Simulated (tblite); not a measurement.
Geometry relaxation, with input and output: C3H11NSi2

C3H11NSi2, SMILES NC[SiH]1C[SiH2]C1, computed with GFN2-xTB geometry optimisation, gas phase (tblite 0.8.0).

It belongs to a series of runs on one base structure; here: H on Si replaced by CH2NH2.

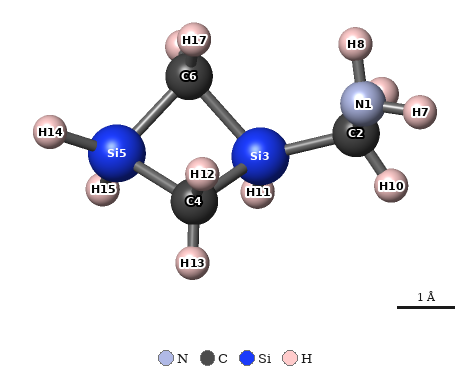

The structure as given in the input (ball-and-stick view, seen at a tilt; atoms are numbered from 1 in the order of the input). Bond lengths as drawn: C–H 1.08 to 1.13 Å, C–N 1.44 Å, C–Si 1.82 to 1.89 Å, H–N 1.05 to 1.06 Å and H–Si 1.45 to 1.49 Å.

Input:
```
{"job": {"kind": "relax", "xc": "GFN2-xTB", "basis": "xTB"}, "charge": 0, "multiplicity": 1}
N      2.338400    -0.773300     0.451000
C      1.823700     0.557300     0.225800
Si     0.024400     0.704100     0.025200
C     -0.855600    -0.626100    -0.956600
Si    -2.336200    -0.216700     0.139300
C     -1.044200     0.103800     1.455900
H      3.355800    -0.741900     0.200500
H      2.325600    -1.066800     1.466400
H      2.134200     1.266400     1.043500
H      2.310500     0.958600    -0.684100
H     -0.428000     2.081600    -0.298700
H     -0.418200    -1.628800    -0.703200
H     -0.994200    -0.435400    -2.011000
H     -3.237800    -1.319000     0.401000
H     -2.976900     1.085900    -0.190000
H     -1.357700     0.892000     2.174900
H     -0.670800    -0.829800     1.899600
```

The first line tells a small driver script what to run in tblite; the rest is the geometry in Å.

Machine: 1 CPU thread, shared host.

Launch command:
```bash
OMP_NUM_THREADS=1 python <driver script> task.json out
```

Output:
```
step      E/eV     max force
  0    -498.33005    2.626
  1    -498.53752    0.754
  2    -498.60738    0.708
  3    -498.73075    0.721
  4    -498.80425    0.695
  5    -498.83310    0.318
  6    -498.84896    0.302
  7    -498.86349    0.412
  8    -498.87867    0.472
  9    -498.89419    0.320
 10    -498.90737    0.240
 11    -498.91862    0.256
 12    -498.92810    0.247
 13    -498.93482    0.196
 14    -498.93920    0.183
 15    -498.94256    0.165
 16    -498.94591    0.145
 17    -498.95017    0.201
 18    -498.95571    0.248
 19    -498.96280    0.238
 20    -498.97185    0.268
 21    -498.98296    0.306
 22    -498.99496    0.282
 23    -499.00568    0.289
 24    -499.01378    0.211
 25    -499.01957    0.186
 26    -499.02399    0.161
 27    -499.02758    0.137
 28    -499.03048    0.143
 29    -499.03330    0.180
 30    -499.03582    0.182
 31    -499.03879    0.188
 32    -499.04131    0.111
 33    -499.04392    0.111
 34    -499.04569    0.138
 35    -499.04935    0.194
 36    -499.05328    0.207
 37    -499.05776    0.153
 38    -499.06142    0.136
 39    -499.06468    0.108
 40    -499.06791    0.122
 41    -499.07129    0.134
 42    -499.07475    0.143
 43    -499.07816    0.164
 44    -499.08112    0.134
 45    -499.08409    0.141
 46    -499.08725    0.134
 47    -499.09090    0.129
 48    -499.09365    0.126
 49    -499.09711    0.164
 50    -499.10090    0.220
 51    -499.10533    0.243
 52    -499.10831    0.229
 53    -499.11308    0.179
 54    -499.11572    0.099
 55    -499.11705    0.078
 56    -499.11828    0.094
 57    -499.11915    0.082
 58    -499.12073    0.073
 59    -499.12141    0.071
 60    -499.12204    0.057
 61    -499.12275    0.068
 62    -499.12362    0.062
 63    -499.12431    0.064
 64    -499.12478    0.044
 65    -499.12517    0.044
 66    -499.12570    0.071
 67    -499.12646    0.079
 68    -499.12727    0.085
 69    -499.12783    0.070
 70    -499.12818    0.044
 71    -499.12853    0.041
 72    -499.12897    0.043
 73    -499.12930    0.040
 74    -499.12969    0.037
 75    -499.12999    0.035
 76    -499.13031    0.038
 77    -499.13068    0.036
 78    -499.13104    0.040
 79    -499.13132    0.044
 80    -499.13151    0.030
 81    -499.13167    0.030
 82    -499.13188    0.026
 83    -499.13219    0.044
 84    -499.13243    0.051
 85    -499.13263    0.041
 86    -499.13280    0.027
 87    -499.13291    0.024
 88    -499.13297    0.016
 89    -499.13301    0.014
 90    -499.13306    0.014
 91    -499.13311    0.017
 92    -499.13318    0.021
 93    -499.13324    0.018
 94    -499.13329    0.019
 95    -499.13334    0.015
 96    -499.13339    0.020
 97    -499.13343    0.020
 98    -499.13347    0.013
 99    -499.13350    0.014
100    -499.13354    0.018
101    -499.13359    0.022
102    -499.13365    0.022
103    -499.13371    0.017
104    -499.13376    0.013
105    -499.13380    0.013
106    -499.13382    0.010
```

Trajectory as extended XYZ (Å, eV, eV/Å), 6 of the 107 frames kept, from step=0 to step=106:
```
17
Properties=species:S:1:pos:R:3:forces:R:3 step=0 energy=-498.33005
N     2.3384   -0.7733    0.4510    1.4490  -0.7940   0.7670
C     1.8237    0.5573    0.2258    2.2270   1.2970   0.5020
Si    0.0244    0.7041    0.0252   -0.8930   0.4190   0.0680
C    -0.8556   -0.6261   -0.9566    0.0010  -0.5250  -0.5240
Si   -2.3362   -0.2167    0.1393   -0.9740  -0.3240  -0.0670
C    -1.0442    0.1038    1.4559   -0.3360   0.8520   1.1430
H     3.3558   -0.7419    0.2005   -1.0450  -0.3150   0.3370
H     2.3256   -1.0668    1.4664   -0.2740   0.6050  -1.3690
H     2.1342    1.2664    1.0435   -0.0140  -0.2860  -0.4720
H     2.3105    0.9586   -0.6841   -0.1500  -0.2170   0.3440
H    -0.4280    2.0816   -0.2987    0.3220  -0.1590  -0.0630
H    -0.4182   -1.6288   -0.7032   -0.5100   0.9310  -0.6880
H    -0.9942   -0.4354   -2.0110    0.2320  -0.5470  -0.2060
H    -3.2378   -1.3190    0.4010   -0.3320  -0.1030  -0.0110
H    -2.9769    1.0859   -0.1900    0.0470  -0.5480  -0.0050
H    -1.3577    0.8920    2.1749    0.5090  -0.9790   0.0210
H    -0.6708   -0.8298    1.8996   -0.2580   0.6940   0.2210
17
Properties=species:S:1:pos:R:3:forces:R:3 step=21 energy=-498.98296
N     2.4232   -0.7647    0.4278   -0.1130  -0.1400  -0.0710
C     1.9944    0.6058    0.2268   -0.2910  -0.0350  -0.0880
Si    0.0895    0.7056    0.0944   -0.1310  -0.0170  -0.1680
C    -0.9029   -0.5412   -0.9899    0.0190   0.1710   0.0260
Si   -2.4109   -0.3427    0.1833    0.1110  -0.0630   0.0400
C    -1.1191    0.2069    1.5034   -0.0160  -0.0300  -0.1280
H     3.4317   -0.8434    0.3676    0.0460  -0.0330   0.1360
H     2.1156   -1.0767    1.3384    0.1010  -0.1430   0.1150
H     2.3486    1.2920    1.0087    0.1000   0.0650  -0.0540
H     2.4119    0.9298   -0.7259    0.0500   0.1500   0.0270
H    -0.1947    2.0926   -0.3272   -0.0020  -0.0060   0.0310
H    -0.4691   -1.5419   -0.9593   -0.0950   0.1320  -0.0430
H    -1.0467   -0.2727   -2.0343    0.0180  -0.0740   0.0850
H    -3.2577   -1.5139    0.4762    0.1600   0.1180  -0.0190
H    -3.2677    0.7824   -0.2288    0.0850  -0.1350   0.0560
H    -1.4024    0.9585    2.2340    0.0020  -0.0430  -0.0270
H    -0.7508   -0.6644    2.0442   -0.0440   0.0830   0.0810
17
Properties=species:S:1:pos:R:3:forces:R:3 step=42 energy=-499.07475
N     2.3249   -0.8817    0.4710    0.0170   0.0940   0.0600
C     1.9816    0.5139    0.2070   -0.0380  -0.0310   0.0550
Si    0.0995    0.7935    0.0262    0.0180   0.0430   0.0120
C    -0.9368   -0.3709   -1.0880   -0.0060  -0.0050  -0.0040
Si   -2.3124   -0.5057    0.2402    0.0770   0.0520   0.0060
C    -1.0861    0.3206    1.4636    0.0300   0.0630  -0.0280
H     3.3276   -0.9654    0.6129    0.0150  -0.0440  -0.0740
H     1.8881   -1.2069    1.3289   -0.0770   0.1000  -0.0680
H     2.3622    1.2040    0.9817    0.0020  -0.0820  -0.0790
H     2.4725    0.7988   -0.7303   -0.0430  -0.0550   0.1240
H    -0.0606    2.2281   -0.2757   -0.0030  -0.0110  -0.0750
H    -0.4324   -1.3146   -1.2767   -0.0030  -0.0340  -0.0070
H    -1.2431    0.0175   -2.0534    0.0230   0.0430  -0.0200
H    -2.7933   -1.8497    0.5660    0.0160   0.0090   0.0140
H    -3.4421    0.3897   -0.0442    0.0290  -0.0870   0.0120
H    -1.4905    1.1776    1.9912   -0.0310   0.0180   0.0840
H    -0.6661   -0.3368    2.2191   -0.0260  -0.0740  -0.0150
17
Properties=species:S:1:pos:R:3:forces:R:3 step=64 energy=-499.12478
N     2.0307   -0.9736    0.5351   -0.0050  -0.0130  -0.0110
C     1.9368    0.4505    0.2378    0.0080  -0.0050   0.0070
Si    0.1193    0.9559   -0.0472   -0.0320   0.0030  -0.0070
C    -0.9415   -0.1940   -1.1570    0.0180  -0.0250  -0.0080
Si   -2.0955   -0.6586    0.3008   -0.0060  -0.0070  -0.0250
C    -1.0325    0.4829    1.4168   -0.0190  -0.0030   0.0230
H     2.9967   -1.2480    0.6917   -0.0320   0.0240  -0.0130
H     1.5139   -1.1874    1.3816    0.0020   0.0140  -0.0270
H     2.3763    1.0819    1.0261    0.0090   0.0080  -0.0040
H     2.5177    0.6393   -0.6667    0.0010  -0.0250  -0.0040
H     0.0808    2.3771   -0.4349    0.0100  -0.0190   0.0370
H    -0.4053   -1.0381   -1.5805    0.0230   0.0110  -0.0100
H    -1.4340    0.3123   -1.9828    0.0150  -0.0050   0.0120
H    -2.0645   -2.0772    0.6714   -0.0240   0.0370   0.0040
H    -3.4806   -0.1976    0.1530    0.0220  -0.0360   0.0010
H    -1.5770    1.3165    1.8501   -0.0030   0.0180   0.0070
H    -0.5482   -0.0298    2.2442    0.0120   0.0240   0.0160
17
Properties=species:S:1:pos:R:3:forces:R:3 step=85 energy=-499.13263
N     1.9042   -1.0121    0.5202   -0.0100   0.0030  -0.0020
C     1.9116    0.4151    0.2253    0.0010  -0.0060   0.0020
Si    0.1225    1.0239   -0.0401    0.0320  -0.0210  -0.0150
C    -0.9169   -0.1355   -1.1593    0.0070   0.0110  -0.0140
Si   -1.9785   -0.7254    0.3230   -0.0100   0.0040   0.0170
C    -1.0436    0.5510    1.4117   -0.0090   0.0060  -0.0230
H     2.8453   -1.3495    0.6981    0.0010   0.0020  -0.0150
H     1.3540   -1.1909    1.3527    0.0010  -0.0080   0.0090
H     2.4081    1.0139    1.0051   -0.0110   0.0010   0.0050
H     2.4935    0.5551   -0.6876   -0.0110   0.0140  -0.0060
H     0.1468    2.4532   -0.3880    0.0000  -0.0020  -0.0070
H    -0.3527   -0.9139   -1.6630    0.0110  -0.0150   0.0120
H    -1.4849    0.3851   -1.9252    0.0010   0.0110   0.0020
H    -1.7662   -2.1169    0.7269    0.0060  -0.0040  -0.0090
H    -3.4161   -0.4645    0.1940    0.0050  -0.0040   0.0020
H    -1.6704    1.3726    1.7455   -0.0100   0.0150   0.0170
H    -0.5637    0.1507    2.3003   -0.0030  -0.0070   0.0250
17
Properties=species:S:1:pos:R:3:forces:R:3 step=106 energy=-499.13382
N     1.8957   -1.0158    0.5041    0.0010  -0.0020  -0.0020
C     1.9087    0.4155    0.2309    0.0000   0.0010   0.0010
Si    0.1217    1.0279   -0.0325   -0.0010  -0.0010   0.0000
C    -0.9082   -0.1379   -1.1519   -0.0030  -0.0060   0.0020
Si   -1.9789   -0.7215    0.3274    0.0010  -0.0040  -0.0090
C    -1.0569    0.5655    1.4140    0.0060   0.0040   0.0060
H     2.8395   -1.3645    0.6412    0.0010  -0.0070  -0.0010
H     1.3749   -1.2021    1.3538   -0.0010  -0.0030  -0.0020
H     2.4080    1.0006    1.0189   -0.0050   0.0050   0.0020
H     2.4876    0.5685   -0.6817   -0.0020   0.0060   0.0020
H     0.1476    2.4557   -0.3871    0.0000  -0.0010  -0.0030
H    -0.3363   -0.9237   -1.6358   -0.0010   0.0040  -0.0080
H    -1.4672    0.3740   -1.9302    0.0040  -0.0020   0.0040
H    -1.7521   -2.1129    0.7255    0.0000   0.0040   0.0090
H    -3.4188   -0.4787    0.1936    0.0020   0.0040  -0.0010
H    -1.6865    1.3896    1.7383   -0.0030   0.0020  -0.0050
H    -0.5858    0.1716    2.3109    0.0020  -0.0050   0.0070
```

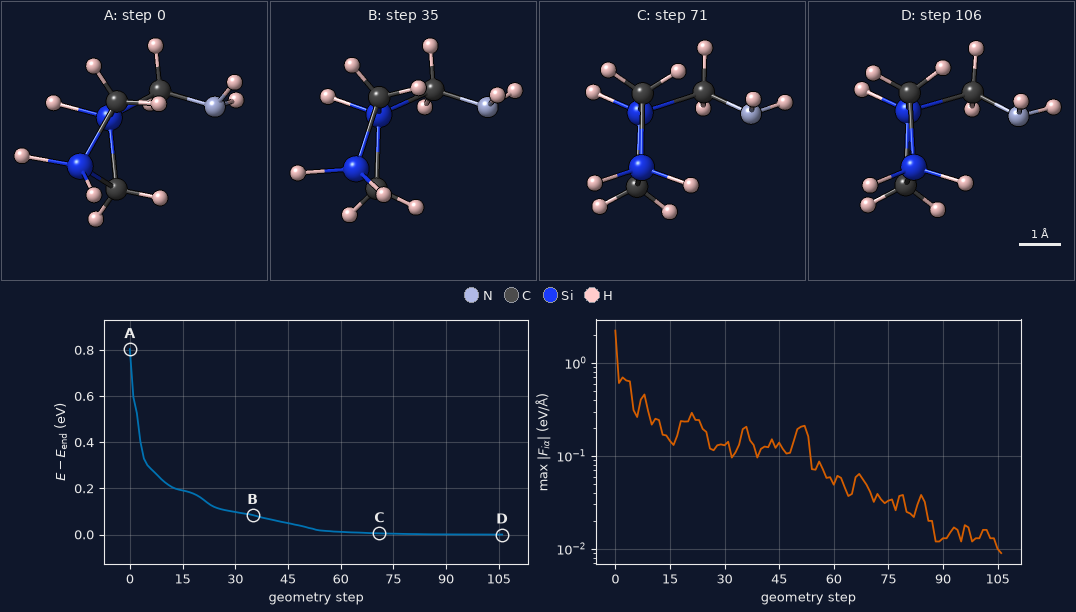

Frames of the relaxation (ball-and-stick view, seen at a tilt) above the curves, on which the letters mark them (steps are counted from 0).

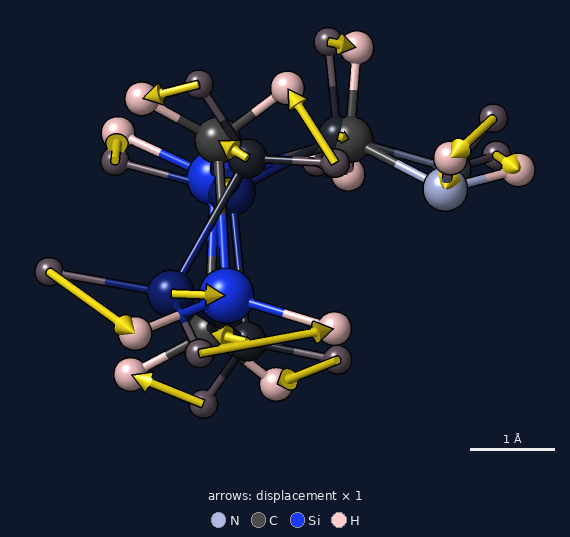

Start (faint) and end (solid) with the displacements as yellow arrows, at true length (ball-and-stick view, seen at a tilt). The two geometries are laid on each other by the best rigid fit. After 106 geometry steps the energy has fallen by 0.804 eV. The largest force component goes from 2.2 to 0.009 eV/Å. The largest move after the best rigid fit is that of H14, 1.74 Å. By element the largest moves are H 1.74 Å, Si 0.66 Å, C 0.52 Å, N 0.49 Å. Among the contacts that change: C2–Si3 1.816 → 1.907 Å, Si3–C4 1.873 → 1.916 Å, N1–H8 1.057 → 1.014 Å, Si3–C6 1.884 → 1.922 Å. Among the angles that change: H16–C6–H17 115.9° → 106.2°, C6–Si3–H11 106.8° → 115.2°, H12–C4–H13 115.3° → 107.0°. (Atoms are counted from 1 in the order of the input.)

Summary:

- outcome: converged
- total energy: −499.1338 eV
- wall time: 1.2 s
- peak memory: 0.18 GiB

Hardware: one thread of Arm Neoverse N1. The machine was shared with other jobs.
